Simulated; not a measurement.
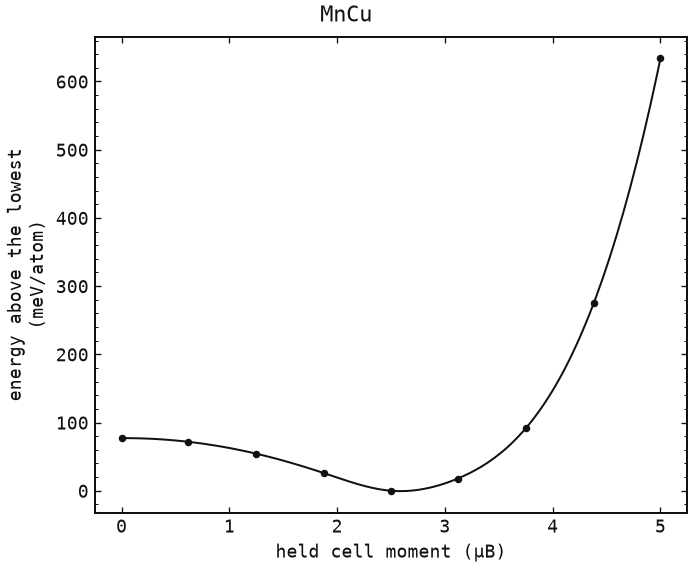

The figure shows the energy above the lowest against held cell moment for MnCu, space group R-3m (No. 166) (cell built by us, not taken from a database).

The given structure:
```
CELL_PARAMETERS angstrom
1.88524 1.88524 3.69301
1.88524 3.69301 1.88524
3.69301 1.88524 1.88524
ATOMIC_POSITIONS crystal
Mn 0.00000 0.00000 0.00000
Cu 0.50000 0.50000 0.50000
```

Computed with an electronic-structure code: fixed-spin-moment curve at fixed atoms: the total collinear moment of the cell is held, energies count from the lowest point of the curve, pressure is positive in compression; plane-wave DFT of a periodic cell. Level: PBE, collinear spin.

- cell charge: 0 e
- exact exchange fraction: 0
- potentials: PAW default
- wave cutoff: 420 eV
- k mesh: 18x18x18
- occupation rule: Gaussian
- occupation width: 0.1 eV

From this curve and the settings, what does the calculation give for the pressure and largest site moment at the same points?

The pressure rises from −13.1 GPa at held cell moment 0.00 μB to 31.4 GPa at 5.00 μB, and changes sign near 2.58 μB. The largest site moment rises from 0.000 μB at held cell moment 0.00 μB to 3.997 μB at 5.00 μB.

```
held cell moment (μB)  pressure (GPa)  largest site moment (μB)
                 0.00           -13.1                     0.000
                 0.62           -12.3                     0.619
                 1.25            -9.6                     1.234
                 1.88            -5.6                     1.820
                 2.50            -0.8                     2.345
                 3.12             5.6                     2.853
                 3.75            13.8                     3.344
                 4.38            22.2                     3.709
                 5.00            31.4                     3.997
```

Caveats: one run started without moments.

Cost: 9 timed runs behind this (PBE single point; inputs of 2 atoms) took 30 to 66 s of wall time each (median 57 s), on one thread of Intel Xeon at 2.7 GHz. Launch command: `dft run input.yaml --threads 1 --pin off --max-ram 2560MiB --backend cpu --events-out ev --progress --plain --runs-dir out`. The hosts were shared, so the times are rough. The program was a development build.
